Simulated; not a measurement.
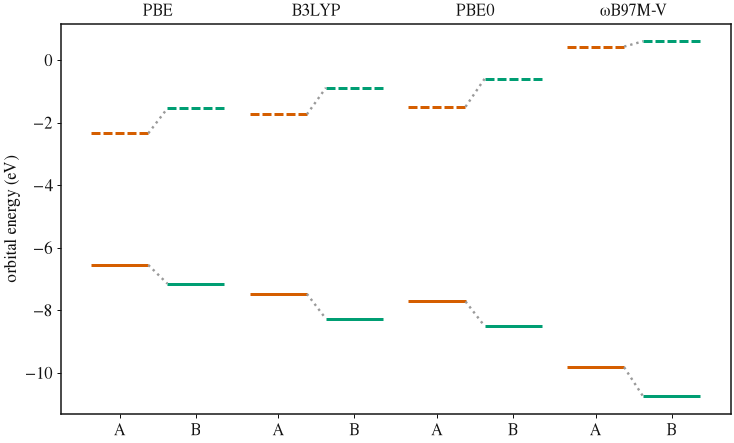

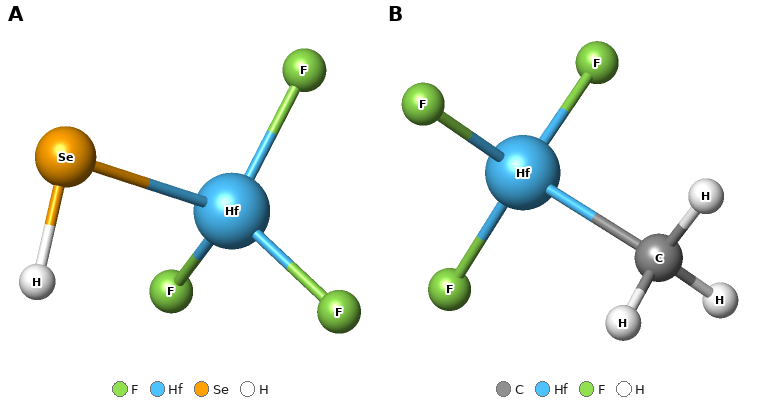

One change: A, HfHSeF₃ (SMILES [F][Hf]([F])([F])[SeH]), becomes B, CH₃F₃Hf (SMILES [CH3][Hf]([F])([F])[F]). SeH on Hf is replaced by CH₃. HOMO (solid) and LUMO (dashed) computed in def2-TZVPP at PBE0-D4/def2-TZVP geometries, both minima by their frequencies, gas phase. Empty levels above zero depend strongly on the basis.

Question: What does the change do to HOMO and LUMO?

Answer: PBE: the HOMO falls by 0.59 eV, the LUMO rises by 0.79 eV, and the separation goes from 4.21 to 5.60 eV. B3LYP: the HOMO falls by 0.80 eV, the LUMO rises by 0.85 eV, and the separation goes from 5.74 to 7.39 eV. PBE0: the HOMO falls by 0.78 eV, the LUMO rises by 0.89 eV, and the separation goes from 6.23 to 7.90 eV. ωB97M-V: the HOMO falls by 0.94 eV, the LUMO rises by 0.17 eV, and the separation goes from 10.25 to 11.36 eV.

Question: Do the functionals agree on the effect?

Answer: They agree on the direction for both levels; the HOMO shift lies between −0.94 and −0.59 eV and the LUMO shift between 0.17 and 0.89 eV, while the separations themselves differ by up to 6.0 eV between functionals.

Note: core potentials past krypton; spin-orbit coupling is left out, and with Hf it can shift these values.
